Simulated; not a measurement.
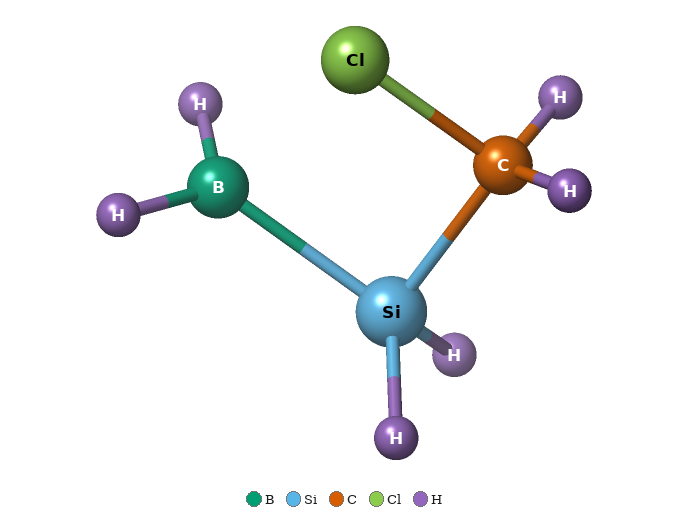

The structure as it stands in the input.

The calculation was set up as follows.

```yaml
crystal:
  periodic: [false, false, false]
  atoms:
    - {symbol: B, position_ang: [-0.552462, 1.433021, -0.018696]}
    - {symbol: Si, position_ang: [-0.687194, -0.510683, -0.539848]}
    - {symbol: C, position_ang: [0.976161, -0.880209, 0.338674]}
    - {symbol: Cl, position_ang: [1.042331, 0.651957, 1.320965]}
    - {symbol: H, position_ang: [0.093368, 2.156883, -0.721600]}
    - {symbol: H, position_ang: [-1.319112, 1.941909, 0.745070]}
    - {symbol: H, position_ang: [-1.742030, -1.336419, 0.113057]}
    - {symbol: H, position_ang: [-0.621675, -0.928875, -1.969310]}
    - {symbol: H, position_ang: [1.856532, -0.865904, -0.301852]}
    - {symbol: H, position_ang: [1.037281, -1.712782, 1.036541]}
basis:
  gaussian: {orbitals: "6-31G*"}
hamiltonian: {xc: {name: BLYP}}
md: {timestep: 1 fs, n_steps: 50, ensemble: nve, temperature: 1500, initial_velocities: maxwell_boltzmann, seed: 465}
```

It was started with:

```sh
dft run in.yaml --threads 2 --pin off --events-out ev --progress --plain --max-ram 4352MiB
```

Output (its end):

```
mean field -22206.81010373 eV, -816.0852189954 hartree, gradient 1.7e-5 eV, S^2 0.000000; 1 other end points of the search recorded, 0 dependent functions left out
the calculation of the forces begins
reference -22206.81043297 eV, -816.0852310950 hartree; 24, 24 occupied and 56, 56 virtual orbitals, 1009 factors
md step    50: t =    50.00 fs  T =   893.1 K  F+E_penalty+E_count = -22206.81010373 eV  E_kin = 0.923524 eV  conserved = -22205.88657938 eV  (27 SCF iters)
Total energy: -22206.81043297 eV, -816.0852310950 hartree
Atom 0 at    -0.862508     1.518603    -0.318945 Å, force     0.156530    -0.585171     0.289945 eV/Å
Atom 1 at    -0.730296    -0.519513    -0.599410 Å, force    -0.552520     0.886507     2.222021 eV/Å
Atom 2 at     0.935422    -0.818076     0.358323 Å, force     2.035855    -2.824274    -0.622790 eV/Å
Atom 3 at     1.210273     0.611678     1.464695 Å, force    -0.085356     0.189629     0.282379 eV/Å
Atom 4 at    -0.250527     2.370556    -0.857014 Å, force     0.306075     0.185462    -0.532393 eV/Å
Atom 5 at    -1.543072     1.900021     0.567434 Å, force    -0.470616     0.107964     0.298318 eV/Å
Atom 6 at    -1.842176    -1.291189     0.069658 Å, force     0.124527     0.191817     0.242588 eV/Å
Atom 7 at    -0.847381    -1.068988    -1.885161 Å, force     0.427890    -0.687344    -2.020497 eV/Å
Atom 8 at     1.836928    -0.752826    -0.437635 Å, force    -1.667947    -0.435935     1.725488 eV/Å
Atom 9 at     1.055662    -1.898347     1.035170 Å, force    -0.274437     2.971346    -1.885059 eV/Å
Dipole moment:     0.084544    -0.213516    -0.205848 e Å
```

The run converged.

Cost: the run behind this (10 atoms in its input) needed 71 s of wall time on 2 threads of Arm Neoverse V2. The host was shared, and the program was a development build.
